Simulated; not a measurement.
# BH12NSi4 (SMILES BN([SiH3])[SiH2][SiH2][SiH3]): what the fields show

Input

```
crystal:
  periodic: [false, false, false]
  atoms:
    - {symbol: B, position_ang: [-1.286320, 0.748000, -1.228176]}
    - {symbol: "N", position_ang: [-1.218080, 0.229859, 0.083247]}
    - {symbol: Si, position_ang: [-0.218629, 0.970177, 1.342888]}
    - {symbol: Si, position_ang: [-2.185873, -1.225545, 0.438284]}
    - {symbol: Si, position_ang: [-1.620948, -2.877286, -1.128180]}
    - {symbol: Si, position_ang: [0.646849, -2.517099, -1.610145]}
    - {symbol: H, position_ang: [-0.675399, 1.746169, -1.536687]}
    - {symbol: H, position_ang: [-1.972479, 0.174608, -2.052787]}
    - {symbol: H, position_ang: [0.451038, 2.173433, 0.777957]}
    - {symbol: H, position_ang: [-1.073648, 1.351024, 2.507461]}
    - {symbol: H, position_ang: [0.800367, -0.014080, 1.817119]}
    - {symbol: H, position_ang: [-1.793194, -1.680411, 1.810090]}
    - {symbol: H, position_ang: [-3.640808, -0.885941, 0.460117]}
    - {symbol: H, position_ang: [-1.820059, -4.236567, -0.531980]}
    - {symbol: H, position_ang: [-2.446690, -2.773946, -2.370833]}
    - {symbol: H, position_ang: [1.408630, -2.412796, -0.326415]}
    - {symbol: H, position_ang: [0.803450, -1.233122, -2.360494]}
    - {symbol: H, position_ang: [1.224415, -3.627343, -2.427864]}
basis:
  gaussian:
    orbitals: def2-SVPD
hamiltonian:
  xc: {name: PBE0}
output: {forces: true, orbitals: {seedname: orbitals}}
```

Launched as:

```sh
dft run input.yaml --threads 2 --pin off --max-ram 6090MiB --events-out events.jsonl --progress --plain --runs-dir runs
```

Geometry: PBE0-D4/def2-SVP.

Theory: isolated molecule in a Gaussian basis; Kohn-Sham density functional theory, functional PBE0.

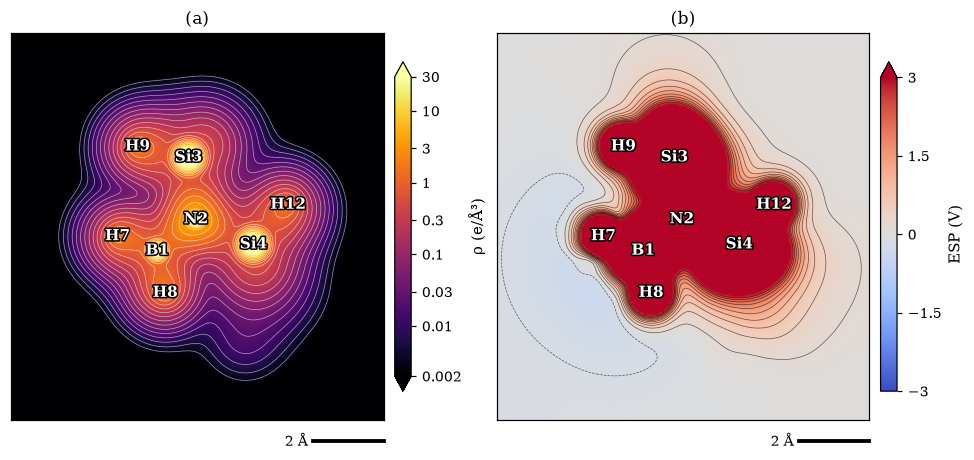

Figure 1. (a) total electron density; (b) molecular electrostatic potential on the plane of atoms H7, B1 and H8.

**What do the fields say about this system?**

- The section cuts through B, N, Si and H sites.
- B–N (1.41 Å): the density is about 1.9 e/Å³ at the midpoint.
- Si–N (1.77 Å): ρ is about 1 e/Å³ halfway.
- B–H (1.21 Å): the density is about 1.2 e/Å³ at the midpoint.
- Si–H (1.49 Å): ρ is about 0.77 e/Å³ halfway.
- In this plane, outside the dense part of the molecule, the potential is most negative (−0.4 V) near H7.

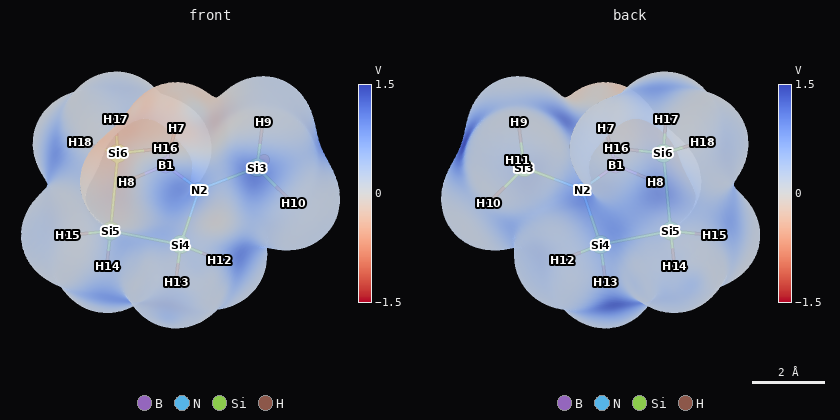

Figure 2. The electrostatic potential painted on the density surface at 0.002 e/bohr³, seen from the front and from behind; the colour scale runs from red (negative) to blue (positive).

**Describe the electrostatic potential map.**

The most negative region (about −0.3 V) lies over H7, the most positive (about +1.3 V) over Si3 and Si4.

**How polar is the molecule by this calculation?**

Its dipole moment is 0.79 D.

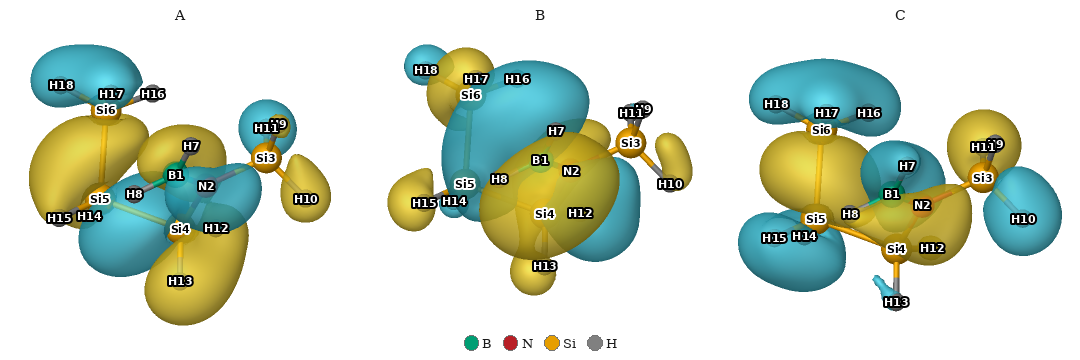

Figure 3. Three frontier orbitals at ±0.05 Å⁻³ᐟ² (yellow and cyan are the two phases), in no order.

**Order the three orbitals by energy and name them.**

C is the HOMO−1 (−8.46 eV). It lies mainly on Si5 (about 25 %), Si6 (about 20 %) and N2 (about 15 %). A is the HOMO (−7.81 eV). By Hirshfeld shares it lies mainly on Si5 (about 30 %), Si4 (about 20 %), N2 (about 10 %), Si6 (about 10 %) and H13 (about 5 %). B is the LUMO (−0.77 eV). It lies mainly on B1 (about 45 %), N2 (about 10 %), Si4 (about 10 %) and H8 (about 5 %).

**What is the HOMO–LUMO gap?**

7.04 eV between the orbital energies.

The run behind this (18 atoms in its input) took 16 s of wall time on 2 threads of Arm Neoverse V2. The host was shared, and the program was a development build.
